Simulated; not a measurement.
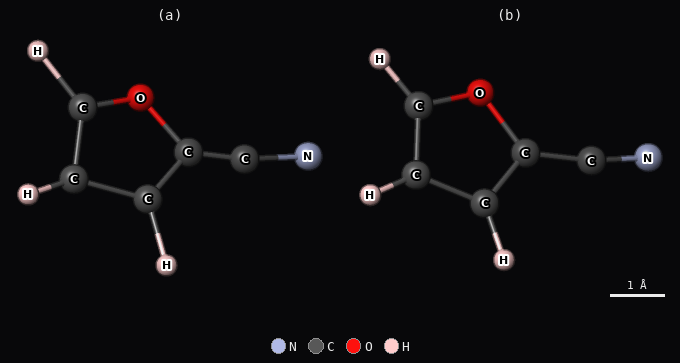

The structure of C$_{5}$H$_{3}$NO before (left) and after (right) a relaxation, at one scale.

A ball-and-stick model, seen at a tilt.

Computed with an electronic-structure code, RKS BLYP-d4/def2-TZVP.

The input:
```yaml
crystal:
  periodic: [false, false, false]
  atoms:
    - {symbol: N, position_ang: [1.308080, -3.176211, 0.534540]}
    - {symbol: C, position_ang: [0.730662, -1.908261, 0.464936]}
    - {symbol: C, position_ang: [0.481349, -0.866415, 0.184665]}
    - {symbol: C, position_ang: [-0.715162, -0.287232, 0.162391]}
    - {symbol: C, position_ang: [-0.837463, 1.140404, -0.216884]}
    - {symbol: C, position_ang: [0.573848, 1.296787, -0.299229]}
    - {symbol: O, position_ang: [1.211565, 0.212214, -0.187265]}
    - {symbol: H, position_ang: [-1.866418, -0.879707, 0.432409]}
    - {symbol: H, position_ang: [-1.498657, 1.984881, -0.251146]}
    - {symbol: H, position_ang: [1.349899, 2.344670, -0.624634]}
basis:
  gaussian: {orbitals: def2-TZVP}
hamiltonian: {xc: {name: BLYP}, dispersion: d4}
relax: {f_tol: 0.001, max_steps: 2}
```

Launched with:
```bash
dft run in.yaml --threads 4 --pin off --events-out ev --progress --plain --max-ram 10444MiB
```

Q: Describe what moved and what it gained.

A: The relaxation stopped without meeting its thresholds, so the last structure isn't shown to be converged. The input was poor on purpose: steps. After 1 geometry step the energy has fallen by 629.8 kJ/mol. The largest force component goes from 35 to 8.4 eV/Å. The atom that moves furthest after the best rigid fit is H10 (0.15 Å). By element the largest moves are H 0.15 Å, C 0.15 Å, O 0.10 Å, N 0.05 Å. Near-neighbour distances that change, for instance: C6–H10 1.344 → 1.132 Å, C2–C3 1.107 → 1.308 Å, C4–H8 1.323 → 1.141 Å, N1–C2 1.395 → 1.229 Å. Among the angles between lasting bonds that change: C5–C4–H8 114.3° → 123.7°, C4–C5–H9 144.8° → 136.3°, C4–C5–C6 92.2° → 100.5°.

The run behind this (10 atoms in its input) lasted 5 s of wall time on 4 threads of Arm Neoverse V1. The host was shared, so the time is rough. The program was a development build.
